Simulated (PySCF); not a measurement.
**C5H12OSi: density, localisation and related maps**

```yaml
atoms:
  - { symbol: C, position_ang: [2.9758, 0.2939, 0.2234] }
  - { symbol: C, position_ang: [1.6984, -0.4442, 0.5998] }
  - { symbol: C, position_ang: [0.5628, -0.1404, -0.3730] }
  - { symbol: C, position_ang: [-0.7068, -0.8987, -0.0432] }
  - { symbol: O, position_ang: [-0.7387, -1.8065, 0.7540] }
  - { symbol: C, position_ang: [-1.9249, -0.4087, -0.7506] }
  - { symbol: Si, position_ang: [-2.8260, 0.8461, 0.3829] }
  - { symbol: H, position_ang: [3.3099, 0.0013, -0.7700] }
  - { symbol: H, position_ang: [2.8117, 1.3699, 0.2263] }
  - { symbol: H, position_ang: [3.7692, 0.0672, 0.9312] }
  - { symbol: H, position_ang: [1.8773, -1.5205, 0.6075] }
  - { symbol: H, position_ang: [1.3881, -0.1583, 1.6068] }
  - { symbol: H, position_ang: [0.3391, 0.9293, -0.3842] }
  - { symbol: H, position_ang: [0.8591, -0.4219, -1.3884] }
  - { symbol: H, position_ang: [-2.6007, -1.2436, -0.9307] }
  - { symbol: H, position_ang: [-1.6708, 0.0579, -1.7003] }
  - { symbol: H, position_ang: [-1.9494, 2.0045, 0.5812] }
  - { symbol: H, position_ang: [-3.1414, 0.2180, 1.6603] }
  - { symbol: H, position_ang: [-4.0424, 1.2638, -0.3156] }
```

Geometry: GFN2-xTB.

The calculation used PySCF 2.14.0, B3LYP/pcSseg-1, SCF density, in a dimethylsulfoxide solvent model, non-relativistic.

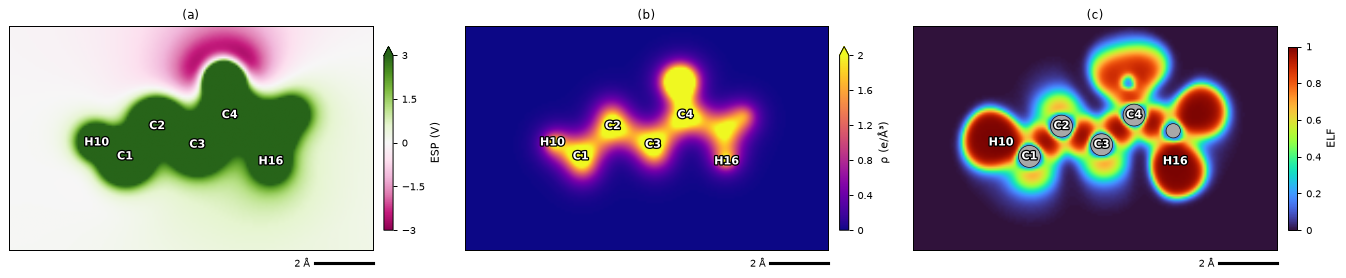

Figure 1. (a) molecular electrostatic potential; (b) electron density; (c) ELF on the plane of atoms C2, C1 and H10. Grey discs cover the atomic cores in the ELF map.

> Interpret the plot.

Atoms in the plane: C and H.
C–C (1.52 Å): ρ is about 1.7 e/Å³ halfway; the ELF peaks at about 0.95 between the atoms: a covalent bond.
C–H (1.09 Å): the density is about 2 e/Å³ at the midpoint; the ELF climbs to about 1 towards the hydrogen, as it does in any bond to H (a covalent bond by its length).
The ELF also peaks beside O5, away from the bonds: lone-pair regions.
In this plane, outside the dense part of the molecule, the potential is most negative (−2.6 V) near O5, which lies off the plane.

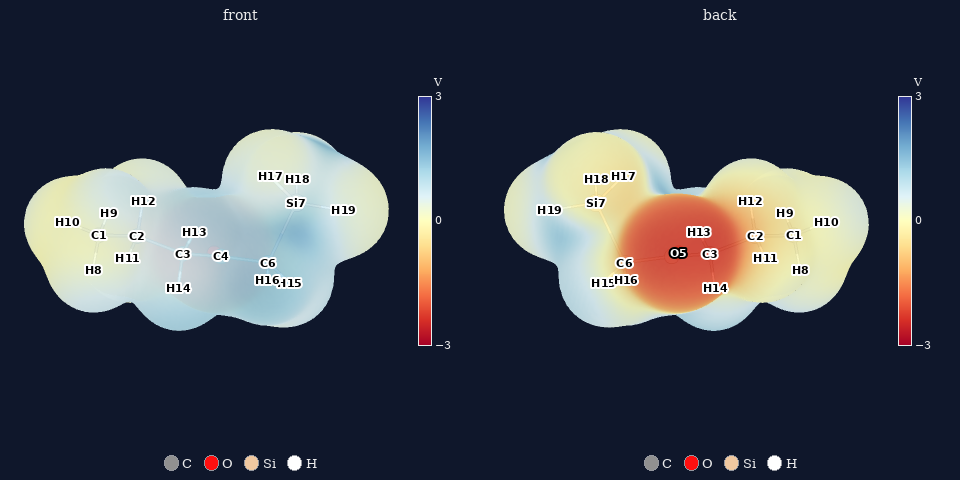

Figure 2. The molecular electrostatic potential painted on the density surface at 0.002 e/bohr³, seen from the front and from behind; red is negative and blue positive.

> Describe the electrostatic potential map.

The most negative region (about −2.2 V, or −51 kcal/mol for a unit charge) lies over O5, the most positive (about +1.5 V, or +35 kcal/mol for a unit charge) over Si7 and H16. O5 is a likely acceptor of a hydrogen bond.

> What dipole moment does the calculation give?

Its dipole moment is 3.74 D.

The B3LYP/pcSseg-1 NMR shielding run behind this (19 atoms in its input) took 35 s (wall time) on one thread of Arm Neoverse V1, with a peak memory of 0.95 GiB. The host was shared with other jobs, which can slow a run.
